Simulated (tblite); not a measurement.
C10H8Si: geometry relaxation (part 1 of 2)

C10H8Si, SMILES C#Cc1cccc2c1C=C[SiH2]2, computed with GFN2-xTB geometry optimisation, gas phase (tblite 0.8.0).

It belongs to a series of runs on one base structure; here: H on C replaced by ethynyl.

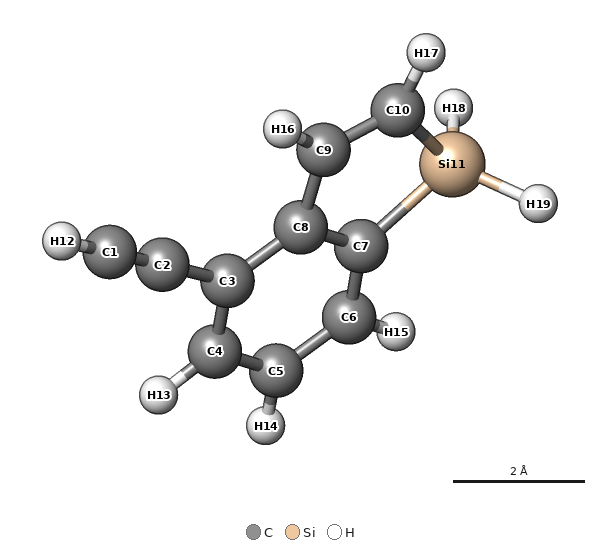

Figure 1. The input geometry (ball-and-stick view, seen at a tilt; atoms are numbered from 1 in the order of the input).

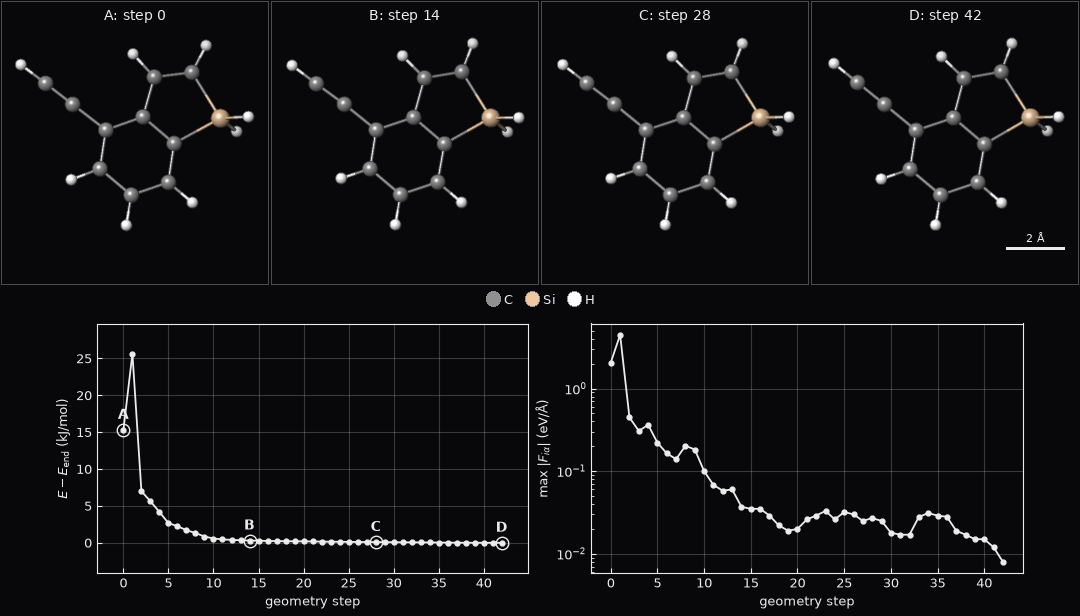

Figure 2. Frames of the relaxation (ball-and-stick view, seen at a tilt) above the curves, on which the letters mark them (steps are counted from 0).

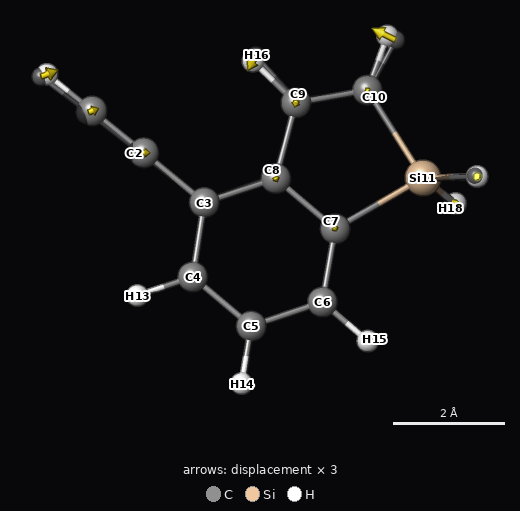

Figure 3. Start (faint) and end (solid) with the displacements as yellow arrows, magnified 3 times (ball-and-stick view, seen at a tilt). The two geometries are laid on each other by the best rigid fit. The atom that moves furthest after the best rigid fit is H17 (0.17 Å). By element the largest moves are H 0.17 Å, C 0.07 Å, Si 0.02 Å. Among the contacts that change: C2–C3 1.451 → 1.415 Å, C4–C5 1.413 → 1.380 Å, C1–H12 1.073 → 1.049 Å, Si11–H18 1.486 → 1.465 Å. Among the angles that change: Si11–C10–H17 120.8° → 127.4°, C9–C10–H17 126.2° → 121.8°, H18–Si11–H19 115.3° → 112.1°. Over 42 geometry steps the energy falls by 15.3 kJ/mol. The largest force component goes from 2.1 to 0.008 eV/Å. (Atoms are counted from 1 in the order of the input.)

The input that produced these results follows, with the program's output.

**Input**
```
{"job": {"kind": "relax", "xc": "GFN2-xTB", "basis": "xTB"}, "charge": 0, "multiplicity": 1}
C     -3.186500     1.838000    -0.683100
C     -2.362000     1.030600    -0.415600
C     -1.353400     0.045200    -0.071400
C     -1.774700    -1.234000     0.279700
C     -0.838100    -2.232800     0.627900
C      0.524200    -1.951800     0.594000
C      0.942800    -0.668200     0.233000
C      0.009900     0.344000    -0.097500
C      0.625400     1.632800    -0.456700
C      1.960300     1.646600    -0.399100
Si     2.689000     0.000500     0.111500
H     -3.941200     2.560900    -0.925800
H     -2.838700    -1.485700     0.325300
H     -1.177000    -3.225300     0.896100
H      1.242900    -2.716900     0.857900
H      0.014400     2.491400    -0.723500
H      2.602500     2.493700    -0.621500
H      3.476600    -0.638800    -0.973900
H      3.374000     0.078900     1.435300
```

The first line tells a small driver script what to run in tblite; the rest is the geometry in Å.

Command:
```bash
OMP_NUM_THREADS=1 python <driver script> task.json out
```

**What the program printed**
```
step      E/eV     max force
  0    -737.47164    2.851
  1    -737.36457    6.418
  2    -737.55784    0.471
  3    -737.57193    0.377
  4    -737.58703    0.477
  5    -737.60258    0.226
  6    -737.60694    0.174
  7    -737.61253    0.150
  8    -737.61654    0.210
  9    -737.62143    0.188
 10    -737.62425    0.114
 11    -737.62551    0.079
 12    -737.62615    0.067
 13    -737.62670    0.063
 14    -737.62714    0.045
 15    -737.62744    0.038
 16    -737.62766    0.035
 17    -737.62785    0.032
 18    -737.62800    0.028
 19    -737.62810    0.025
 20    -737.62822    0.026
 21    -737.62838    0.031
 22    -737.62857    0.039
 23    -737.62874    0.039
 24    -737.62887    0.028
 25    -737.62898    0.033
 26    -737.62908    0.031
 27    -737.62920    0.028
 28    -737.62931    0.030
 29    -737.62942    0.025
 30    -737.62949    0.019
 31    -737.62955    0.018
 32    -737.62961    0.024
 33    -737.62969    0.030
 34    -737.62980    0.031
 35    -737.62993    0.029
 36    -737.63005    0.028
 37    -737.63013    0.020
 38    -737.63018    0.017
 39    -737.63023    0.016
 40    -737.63027    0.017
 41    -737.63030    0.013
 42    -737.63032    0.009
```

**Trajectory as extended XYZ (Å, eV, eV/Å), 25 of the 43 frames kept, from step=0 to step=42**
```
19
Properties=species:S:1:pos:R:3:forces:R:3 step=0 energy=-737.47164
C    -3.1865    1.8380   -0.6831   -1.7790   1.7190  -0.5730
C    -2.3620    1.0306   -0.4156    2.0690  -1.8420   0.6760
C    -1.3534    0.0452   -0.0714   -0.8800   0.6900  -0.3060
C    -1.7747   -1.2340    0.2797    0.4350  -1.1130   0.4970
C    -0.8381   -2.2328    0.6279   -0.4660   0.7800  -0.3750
C     0.5242   -1.9518    0.5940   -0.3630   0.7100  -0.1660
C     0.9428   -0.6682    0.2330   -0.4450  -0.5170   0.1710
C     0.0099    0.3440   -0.0975    0.4280  -0.1550  -0.0230
C     0.6254    1.6328   -0.4567   -0.0950  -0.2430   0.1590
C     1.9603    1.6466   -0.3991    0.4930   0.3730  -0.1230
Si    2.6890    0.0005    0.1115    0.4320  -0.1630   0.1550
H    -3.9412    2.5609   -0.9258    0.5830  -0.5550   0.1760
H    -2.8387   -1.4857    0.3253    0.4180   0.2290  -0.1050
H    -1.1770   -3.2253    0.8961   -0.0570   0.1280  -0.0060
H     1.2429   -2.7169    0.8579   -0.0210   0.1280  -0.0610
H     0.0144    2.4914   -0.7235    0.0140  -0.2660   0.0500
H     2.6025    2.4937   -0.6215   -0.4960   0.0600  -0.0370
H     3.4766   -0.6388   -0.9739   -0.1280   0.1330   0.3460
H     3.3740    0.0789    1.4353   -0.1420  -0.0970  -0.4550
19
Properties=species:S:1:pos:R:3:forces:R:3 step=2 energy=-737.55784
C    -3.1912    1.8424   -0.6846    0.1620  -0.1720   0.0570
C    -2.3501    1.0226   -0.4117   -0.0410   0.1330  -0.0010
C    -1.3642    0.0528   -0.0754    0.1980  -0.2230   0.0380
C    -1.7679   -1.2517    0.2883   -0.1370   0.4480  -0.0520
C    -0.8465   -2.2209    0.6215    0.0360  -0.2820   0.0140
C     0.5176   -1.9400    0.5914   -0.1050  -0.0750   0.0520
C     0.9361   -0.6763    0.2359    0.1740   0.1350  -0.0010
C     0.0155    0.3409   -0.0981   -0.3590  -0.0740  -0.0500
C     0.6258    1.6276   -0.4532    0.2850  -0.1540   0.1120
C     1.9681    1.6522   -0.4012   -0.0670  -0.1580   0.0230
Si    2.6964   -0.0025    0.1145   -0.0490  -0.0160   0.0310
H    -3.9351    2.5551   -0.9241    0.2390  -0.2180   0.0650
H    -2.8302   -1.4812    0.3232    0.1950   0.0820  -0.0540
H    -1.1779   -3.2214    0.8956    0.0010   0.2660  -0.0520
H     1.2413   -2.7131    0.8563   -0.2230   0.2860  -0.1130
H     0.0145    2.4855   -0.7224    0.0080  -0.2720   0.0590
H     2.5927    2.4965   -0.6227   -0.2470   0.3370  -0.1080
H     3.4741   -0.6362   -0.9667   -0.0360   0.0500   0.2250
H     3.3713    0.0768    1.4260   -0.0330  -0.0930  -0.2460
19
Properties=species:S:1:pos:R:3:forces:R:3 step=4 energy=-737.58703
C    -3.1862    1.8369   -0.6828   -0.1020   0.0930  -0.0310
C    -2.3466    1.0237   -0.4101    0.3640  -0.2830   0.1220
C    -1.3617    0.0483   -0.0755   -0.0380   0.1250  -0.0440
C    -1.7684   -1.2424    0.2892    0.0700  -0.1070   0.0520
C    -0.8480   -2.2235    0.6192   -0.0420   0.2250  -0.0820
C     0.5120   -1.9385    0.5922   -0.0740   0.1780  -0.0510
C     0.9384   -0.6732    0.2365   -0.1270  -0.0410   0.0240
C     0.0091    0.3372   -0.0998    0.2370  -0.0230   0.0020
C     0.6319    1.6206   -0.4486   -0.0170  -0.1280   0.0440
C     1.9709    1.6486   -0.4008    0.0590   0.0570  -0.0190
Si    2.6953   -0.0034    0.1158   -0.0660   0.0100  -0.0220
H    -3.9254    2.5463   -0.9215    0.0880  -0.0710   0.0190
H    -2.8228   -1.4771    0.3206   -0.0310   0.0670  -0.0400
H    -1.1792   -3.2127    0.8942   -0.0950  -0.0160   0.0130
H     1.2332   -2.7023    0.8519   -0.0320   0.0480  -0.0260
H     0.0155    2.4729   -0.7196    0.0130  -0.1940   0.0470
H     2.5797    2.5095   -0.6270   -0.2760   0.1540  -0.0550
H     3.4726   -0.6341   -0.9566    0.0260  -0.0140   0.1150
H     3.3700    0.0725    1.4152    0.0420  -0.0790  -0.0700
19
Properties=species:S:1:pos:R:3:forces:R:3 step=5 energy=-737.60258
C    -3.1799    1.8301   -0.6805    0.0200  -0.0140   0.0060
C    -2.3368    1.0204   -0.4064    0.1220  -0.0600   0.0280
C    -1.3601    0.0480   -0.0769    0.1650   0.0590   0.0170
C    -1.7668   -1.2386    0.2920   -0.0140  -0.0390  -0.0400
C    -0.8510   -2.2186    0.6145   -0.0460   0.0760   0.0190
C     0.5047   -1.9311    0.5912    0.0610   0.0020  -0.0210
C     0.9363   -0.6724    0.2380   -0.0060   0.0070  -0.0050
C     0.0110    0.3333   -0.1011    0.1870   0.0320   0.0290
C     0.6374    1.6102   -0.4431   -0.1580   0.0100  -0.0510
C     1.9747    1.6475   -0.4013    0.0750   0.1440  -0.0290
Si    2.6927   -0.0040    0.1164   -0.1010   0.0430  -0.0560
H    -3.9153    2.5375   -0.9190   -0.0250   0.0360  -0.0140
H    -2.8170   -1.4712    0.3170   -0.2000   0.0340  -0.0170
H    -1.1832   -3.2055    0.8932   -0.0920  -0.0570   0.0110
H     1.2253   -2.6915    0.8473    0.0460  -0.0720   0.0220
H     0.0165    2.4560   -0.7157   -0.0150  -0.0940   0.0290
H     2.5596    2.5255   -0.6324   -0.2210   0.0450  -0.0200
H     3.4720   -0.6326   -0.9442    0.0920  -0.0870  -0.0160
H     3.3701    0.0663    1.4035    0.1110  -0.0640   0.1090
19
Properties=species:S:1:pos:R:3:forces:R:3 step=7 energy=-737.61253
C    -3.1737    1.8240   -0.6784    0.0300  -0.0080   0.0060
C    -2.3263    1.0180   -0.4035   -0.0040   0.0960  -0.0310
C    -1.3504    0.0490   -0.0762    0.0350  -0.0310   0.0370
C    -1.7682   -1.2360    0.2907   -0.1010   0.0240  -0.0560
C    -0.8546   -2.2143    0.6136    0.0080  -0.0870   0.0630
C     0.5028   -1.9281    0.5899    0.0080  -0.1040   0.0170
C     0.9371   -0.6722    0.2388    0.1110  -0.0670   0.0090
C     0.0192    0.3326   -0.1005   -0.0360  -0.0130   0.0350
C     0.6378    1.6045   -0.4422    0.0110   0.0620  -0.0500
C     1.9759    1.6527   -0.4028   -0.0840   0.0290  -0.0060
Si    2.6877   -0.0017    0.1143    0.1400   0.0530   0.0100
H    -3.9094    2.5330   -0.9179    0.0110  -0.0080   0.0010
H    -2.8232   -1.4651    0.3137   -0.0570   0.0730  -0.0210
H    -1.1904   -3.2027    0.8929   -0.0430   0.0110  -0.0090
H     1.2226   -2.6886    0.8456    0.0460  -0.0950   0.0300
H     0.0147    2.4417   -0.7122   -0.1230   0.0750  -0.0260
H     2.5360    2.5403   -0.6375   -0.0660   0.1080  -0.0330
H     3.4767   -0.6366   -0.9370    0.0610  -0.0690  -0.0200
H     3.3759    0.0587    1.4014    0.0530  -0.0500   0.0450
19
Properties=species:S:1:pos:R:3:forces:R:3 step=9 energy=-737.62143
C    -3.1677    1.8201   -0.6767    0.0040   0.0310  -0.0060
C    -2.3142    1.0206   -0.4025    0.0060   0.0840  -0.0250
C    -1.3409    0.0488   -0.0731   -0.1190  -0.0470   0.0040
C    -1.7736   -1.2348    0.2862    0.0010   0.0050   0.0230
C    -0.8591   -2.2133    0.6164    0.0200  -0.0520  -0.0050
C     0.5028   -1.9327    0.5898   -0.0290  -0.0540   0.0310
C     0.9447   -0.6767    0.2400    0.0670  -0.0610   0.0100
C     0.0277    0.3306   -0.0968   -0.1000  -0.0970   0.0200
C     0.6360    1.6038   -0.4455   -0.0440   0.0060   0.0180
C     1.9721    1.6609   -0.4049   -0.0090  -0.0080  -0.0030
Si    2.6932    0.0048    0.1126    0.1830   0.0350   0.0270
H    -3.9040    2.5290   -0.9171    0.0260  -0.0250   0.0070
H    -2.8351   -1.4541    0.3090    0.1070   0.0790  -0.0280
H    -1.2009   -3.2013    0.8924   -0.0080   0.0250  -0.0040
H     1.2242   -2.6945    0.8467   -0.0320  -0.0600   0.0130
H     0.0036    2.4349   -0.7112   -0.1130   0.0870  -0.0410
H     2.5095    2.5609   -0.6443    0.0310   0.0760  -0.0230
H     3.4861   -0.6458   -0.9327    0.0100  -0.0040   0.0220
H     3.3860    0.0480    1.4042   -0.0010  -0.0200  -0.0410
19
Properties=species:S:1:pos:R:3:forces:R:3 step=10 energy=-737.62425
C    -3.1655    1.8195   -0.6762   -0.0030   0.0400  -0.0090
C    -2.3093    1.0232   -0.4026    0.0180   0.0430  -0.0110
C    -1.3398    0.0479   -0.0719   -0.0940  -0.0310  -0.0090
C    -1.7757   -1.2346    0.2849    0.0720  -0.0110   0.0510
C    -0.8605   -2.2138    0.6174   -0.0090  -0.0040  -0.0360
C     0.5024   -1.9356    0.5904    0.0120  -0.0330   0.0330
C     0.9489   -0.6800    0.2406    0.0210   0.0000  -0.0030
C     0.0293    0.3279   -0.0949   -0.0440  -0.0830   0.0040
C     0.6339    1.6039   -0.4465   -0.0440  -0.0240   0.0420
C     1.9706    1.6643   -0.4058   -0.0250  -0.0010  -0.0070
Si    2.6992    0.0081    0.1124    0.0740   0.0280   0.0050
H    -3.9018    2.5273   -0.9167    0.0080  -0.0030  -0.0010
H    -2.8377   -1.4482    0.3067    0.1000   0.0500  -0.0230
H    -1.2052   -3.2006    0.8922   -0.0010   0.0080   0.0040
H     1.2244   -2.6986    0.8476   -0.0700  -0.0400   0.0050
H    -0.0032    2.4344   -0.7118   -0.0620   0.0260  -0.0240
H     2.5000    2.5701   -0.6474    0.0380   0.0250  -0.0090
H     3.4902   -0.6497   -0.9309    0.0060   0.0150   0.0250
H     3.3900    0.0435    1.4049    0.0030  -0.0050  -0.0380
19
Properties=species:S:1:pos:R:3:forces:R:3 step=12 energy=-737.62615
C    -3.1642    1.8208   -0.6763    0.0080   0.0250  -0.0050
C    -2.3063    1.0264   -0.4032    0.0080   0.0000   0.0010
C    -1.3418    0.0466   -0.0717    0.0260   0.0150  -0.0100
C    -1.7744   -1.2347    0.2863    0.0400   0.0020   0.0230
C    -0.8605   -2.2147    0.6167    0.0140   0.0020  -0.0150
C     0.5027   -1.9378    0.5919    0.0250   0.0020   0.0070
C     0.9518   -0.6821    0.2410   -0.0100   0.0150  -0.0010
C     0.0285    0.3236   -0.0939    0.0210  -0.0010  -0.0100
C     0.6306    1.6031   -0.4453   -0.0270  -0.0120   0.0220
C     1.9683    1.6664   -0.4067   -0.0360   0.0140  -0.0050
Si    2.7042    0.0113    0.1122   -0.0580   0.0220  -0.0180
H    -3.9007    2.5270   -0.9168   -0.0130   0.0280  -0.0100
H    -2.8351   -1.4433    0.3045    0.0220   0.0010  -0.0060
H    -1.2075   -3.2001    0.8923    0.0020  -0.0070   0.0040
H     1.2216   -2.7031    0.8485   -0.0490  -0.0440   0.0100
H    -0.0091    2.4346   -0.7129   -0.0090  -0.0510   0.0060
H     2.4967    2.5751   -0.6491    0.0010  -0.0330   0.0060
H     3.4928   -0.6510   -0.9291    0.0150   0.0180   0.0110
H     3.3926    0.0411    1.4040    0.0200   0.0060  -0.0100
19
Properties=species:S:1:pos:R:3:forces:R:3 step=14 energy=-737.62714
C    -3.1628    1.8232   -0.6767    0.0160   0.0120  -0.0020
C    -2.3047    1.0286   -0.4036   -0.0110  -0.0050   0.0000
C    -1.3415    0.0468   -0.0723    0.0370   0.0220   0.0020
C    -1.7714   -1.2341    0.2885   -0.0080   0.0110  -0.0210
C    -0.8588   -2.2156    0.6154   -0.0040   0.0080   0.0150
C     0.5040   -1.9384    0.5930    0.0090  -0.0190  -0.0060
C     0.9527   -0.6830    0.2414   -0.0010   0.0020   0.0030
C     0.0285    0.3213   -0.0942    0.0240   0.0260   0.0020
C     0.6272    1.6019   -0.4431    0.0180   0.0100  -0.0150
C     1.9649    1.6681   -0.4073   -0.0120  -0.0030   0.0070
Si    2.7035    0.0143    0.1111   -0.0350  -0.0040  -0.0010
H    -3.9008    2.5285   -0.9174    0.0050   0.0170  -0.0050
H    -2.8314   -1.4407    0.3031   -0.0210  -0.0230   0.0090
H    -1.2082   -3.2000    0.8925    0.0120  -0.0010  -0.0030
H     1.2167   -2.7087    0.8498   -0.0040  -0.0310   0.0110
H    -0.0131    2.4313   -0.7132   -0.0260  -0.0350   0.0100
H     2.4955    2.5754   -0.6496   -0.0170  -0.0230   0.0040
H     3.4949   -0.6499   -0.9271    0.0080   0.0240   0.0070
H     3.3949    0.0405    1.4022    0.0100   0.0140  -0.0170
19
Properties=species:S:1:pos:R:3:forces:R:3 step=16 energy=-737.62766
C    -3.1608    1.8252   -0.6770    0.0120   0.0110  -0.0030
C    -2.3036    1.0295   -0.4038   -0.0050  -0.0020  -0.0010
C    -1.3394    0.0479   -0.0724   -0.0130   0.0020   0.0050
C    -1.7702   -1.2329    0.2884   -0.0160  -0.0010  -0.0190
C    -0.8584   -2.2154    0.6155   -0.0130   0.0140   0.0110
C     0.5049   -1.9398    0.5932   -0.0120  -0.0200  -0.0020
C     0.9535   -0.6840    0.2420    0.0030  -0.0110   0.0040
C     0.0302    0.3210   -0.0940   -0.0050  -0.0060   0.0130
C     0.6259    1.6015   -0.4428    0.0130   0.0010  -0.0160
C     1.9626    1.6691   -0.4074    0.0170  -0.0140   0.0090
Si    2.7017    0.0160    0.1105    0.0180  -0.0190   0.0120
H    -3.9000    2.5300   -0.9179    0.0210   0.0030   0.0000
H    -2.8307   -1.4400    0.3025   -0.0060  -0.0150   0.0090
H    -1.2084   -3.1999    0.8924    0.0120   0.0070  -0.0050
H     1.2136   -2.7139    0.8511    0.0080  -0.0040   0.0030
H    -0.0177    2.4271   -0.7127   -0.0350   0.0000   0.0010
H     2.4926    2.5755   -0.6500    0.0010   0.0070  -0.0030
H     3.4970   -0.6481   -0.9252    0.0010   0.0280   0.0020
H     3.3972    0.0405    1.3999    0.0000   0.0190  -0.0190
19
Properties=species:S:1:pos:R:3:forces:R:3 step=18 energy=-737.62800
C    -3.1587    1.8274   -0.6774    0.0090   0.0090  -0.0020
C    -2.3033    1.0298   -0.4039    0.0080   0.0000   0.0010
C    -1.3388    0.0487   -0.0721   -0.0210  -0.0130   0.0020
C    -1.7704   -1.2323    0.2871   -0.0080  -0.0150   0.0050
C    -0.8588   -2.2145    0.6163   -0.0040   0.0030  -0.0060
C     0.5050   -1.9417    0.5932   -0.0120  -0.0010   0.0060
C     0.9539   -0.6856    0.2426    0.0000  -0.0040   0.0000
C     0.0311    0.3206   -0.0930   -0.0160  -0.0220   0.0070
C     0.6256    1.6013   -0.4437   -0.0080  -0.0150   0.0030
C     1.9622    1.6690   -0.4069    0.0050  -0.0010  -0.0010
Si    2.7012    0.0158    0.1107    0.0140  -0.0080   0.0040
H    -3.8982    2.5316   -0.9184    0.0180   0.0080  -0.0010
H    -2.8307   -1.4408    0.3029   -0.0010  -0.0050   0.0020
H    -1.2076   -3.1994    0.8921   -0.0030   0.0030  -0.0010
H     1.2121   -2.7175    0.8522    0.0000   0.0150  -0.0060
H    -0.0227    2.4242   -0.7123   -0.0060  -0.0010  -0.0010
H     2.4911    2.5754   -0.6503    0.0120   0.0120  -0.0030
H     3.4985   -0.6449   -0.9241    0.0080   0.0160  -0.0140
H     3.3988    0.0421    1.3974    0.0080   0.0180   0.0060
```

Time and hardware: the GFN2-xTB geometry optimisation behind this (19 atoms in its input) took 0.35 s of wall time on one thread of Arm Neoverse V2, with a peak memory of 0.18 GiB. The host was shared with other jobs.
